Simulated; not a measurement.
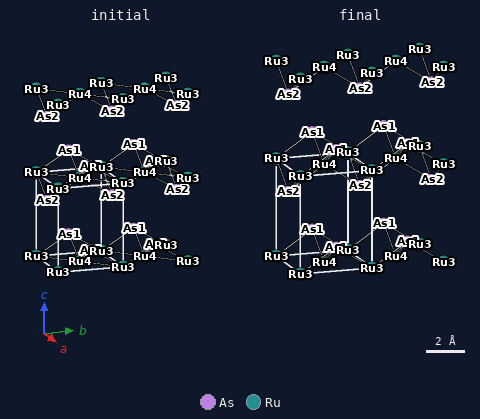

The structure of solid AsRu (built on the litharge_129 type) (coarse preliminary run) before (left) and after (right) a relaxation, at one scale.

A ball-and-stick model of the cell of the calculation, repeated 1 × 2 × 2 with one cell outlined, seen slightly off an axis.

Case: litharge type (P4/nmm, No. 129).

Computed with DFT PBE, scalar-relativistic, plane waves, PAW.

The input:
```yaml
crystal:
  lattice:
    - [3.6675681203, 0.0, 0.0]
    - [0.0, 3.6675681203, 0.0]
    - [0.0, 0.0, 4.634291239]
  atoms:
    - { symbol: As, position: [0.0, 0.5, 0.2351] }
    - { symbol: As, position: [0.5, 0.0, 0.7649] }
    - { symbol: Ru, position: [0.0, 0.0, 0.0] }
    - { symbol: Ru, position: [0.5, 0.5, 0.0] }
basis:
  ecutwfc: 420
kpoints:
  mp_grid: { grid: [6, 6, 4] }
hamiltonian:
  xc: pbe
scf:
  occupations: { method: gaussian, width: 0.1 }
  lower_state_search: "off"
output:
  forces: true
  stress: true
  eigenvalues: true
relax:
  adjacent_minimum: "off"
  f_tol: 0.04
  max_steps: 70
  cell: { stress_tol: 0.4 }
```

Launched with:
```bash
dft run input.yaml --threads 1 --pin off --max-ram 2560MiB --backend cpu --events-out ev --progress --plain --runs-dir out
```

**What changed between the two?**

The largest moves relative to the cell, 0.053 Å, are those of As1 and As2. As2 goes along −c. Ru stays in place. Cell: a = b 3.668 → 4.045 Å (+10.3 %), c 4.634 → 5.399 Å (+16.5 %). Volume +41.7 %. Among the contacts that change: As1–Ru3 2.133 → 2.417 Å, Ru3–Ru4 2.593 → 2.860 Å. Bond angles that change, for instance: Ru3–As1–Ru3 118.6° → 113.6°, As1–Ru3–As1 118.6° → 113.6°, As1–Ru3–As2 105.1° → 107.4°. The space group stays P4/nmm (No. 129). After 10 accepted moves (13 points after the start) the energy has fallen by 1452 meV per atom. Largest force component: 10 eV/Å at the start, 0.011 eV/Å at the end. Pressure: 96.28 GPa at the start and 0.18 GPa at the end. The line search rejected the trial step at point 7 of the run. The SCF was repeated twice at an unchanged geometry on a basis and grid sized afresh for the cell, which shifted the energy by 10.5 meV per atom at most.

Run time: the PBE cell relaxation behind this (4 atoms in its input) took 34 s of wall time on one thread of Intel Xeon 6975P-C (Granite Rapids), with a peak memory of 0.46 GiB. The host was shared, so the time is rough. The program was a development build.
